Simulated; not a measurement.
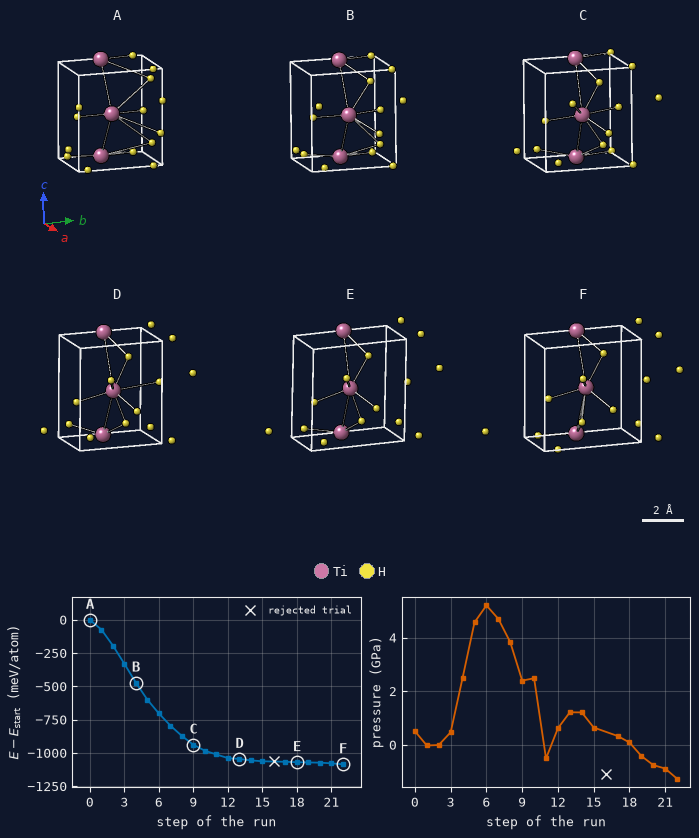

Frames of a relaxation of crystalline TiH4 (a generated structure, set up in P1) (coarse preliminary run), marked on the history of the run. The picture is a ball-and-stick view of the cell of the calculation, seen slightly off an axis.

Computed with DFT PBE, scalar-relativistic, plane waves, PAW. (plane-wave cutoff 420 eV; k-point mesh 8 × 6 × 4; occupations gaussian; smearing width 0.2 eV; no spin polarisation; cell and atoms relaxed; force threshold 0.025 eV/Å; at most 60 steps)

**What happens along the run?**

The run was cut off at its time limit before the relaxation converged, so the last structure is only a point on the way. An H atom moves most relative to the cell: 2.61 Å along −b. By element the largest moves are H 2.61 Å, Ti 0.18 Å. The volume changes by +25.2 %, with a 2.964 → 3.004 Å (+1.3 %), b 4.410 → 5.125 Å (+16.2 %), c 4.950 → 5.263 Å (+6.3 %), α 90.2° → 89.2°, β 90.7° → 90.9°, γ 89.1° → 90.6°. Among the contacts that change: H–Ti 1.664 → 3.186 Å, H–Ti 1.733 → 3.245 Å, H–Ti 2.881 → 1.864 Å, H–Ti 2.786 → 1.790 Å. New bonds form: H–Ti (2.68 → 1.92 Å), H–Ti (2.73 → 1.85 Å), H–Ti (2.78 → 1.85 Å), H–Ti (2.79 → 1.79 Å). Bonds break: H–Ti (1.66 → 3.19 Å), H–Ti (1.73 → 3.25 Å). The space group stays P1 (No. 1). The energy falls by 1085 meV per atom in 21 accepted moves (22 points after the start). The largest force component goes from 0.79 to 0.27 eV/Å. Pressure: 0.51 GPa at the start and −1.26 GPa at the end. The line search rejected the trial step at point 16 of the run. From step 0 to 4: an H atom moves most (0.79 Å), volume −0.8 %, energy −472 meV per atom. From step 4 to 9: an H atom moves most (0.99 Å), volume +5.0 %, energy −466 meV per atom. From step 9 to 13: an H atom moves most (0.52 Å), volume +2.2 %, energy −107 meV per atom. From step 13 to 18: an H atom moves most (0.33 Å), volume +11.1 %, energy −24.5 meV per atom. From step 18 to 22: an H atom moves most (0.76 Å), volume +6.0 %, energy −15.9 meV per atom.

```csv
step,"E − E(0), meV/atom","largest force component, eV/Å","pressure, GPa","volume, Å³/atom",note
0,0.00,0.7865,0.51,6.470,
1,-72.92,1.9807,-0.02,6.459,
2,-192.81,2.2916,0.00,6.429,
3,-330.07,1.9386,0.47,6.425,
4,-471.53,2.0437,2.50,6.416,
5,-599.75,2.5496,4.57,6.419,
6,-702.81,2.6310,5.20,6.453,
7,-794.07,2.2702,4.70,6.528,
8,-871.73,1.8132,3.83,6.608,
9,-937.65,1.1015,2.40,6.733,
10,-982.68,0.7186,2.49,6.634,
11,-1010.75,0.7937,-0.51,6.744,
12,-1038.08,0.4913,0.62,6.767,
13,-1044.67,0.6138,1.22,6.880,
14,-1055.27,0.3049,1.21,7.041,
15,-1061.88,0.3792,0.65,7.312,
16,-1060.85,0.9799,-1.09,7.559,rejected
17,-1065.89,0.2636,0.33,7.487,
18,-1069.14,0.1009,0.09,7.641,
19,-1070.75,0.1539,-0.41,7.879,
20,-1072.47,0.2035,-0.75,8.022,
21,-1077.05,0.2400,-0.88,8.100,
22,-1085.02,0.2729,-1.26,8.100,
```

Time and hardware: the PBE cell relaxation behind this (10 atoms in its input) was stopped at its time limit after 5.4 min of wall time on one thread of Arm Neoverse V2, with a peak memory of 0.45 GiB. Launch command: `dft run input.yaml --threads 1 --pin off --max-ram 2048MiB --backend cpu --events-out ev --progress --plain --runs-dir out`. The host was shared, and the program was a development build.
